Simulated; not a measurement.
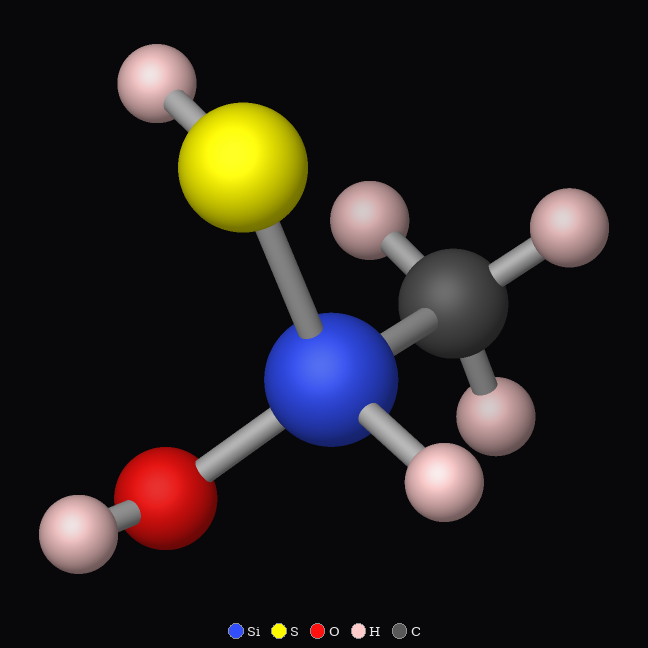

Computed geometry: PBE0-D4/def2-TZVP optimisation. Method: RKS PBE0-D4/def2-TZVPP.

Computed properties:

The species is CH6OSSi.
- HOMO energy (Kohn–Sham orbital): −7.49 eV
- LUMO energy (Kohn–Sham orbital): 0.55 eV
- HOMO–LUMO gap: 8.04 eV
- dispersion correction: −17.5 kJ/mol

Time and hardware: the PBE0-D4/def2-TZVPP run behind this (10 atoms in its input) needed 2.2 s of wall time on 4 threads of Arm Neoverse V2. The host was shared, so the time is rough. The program was a development build.
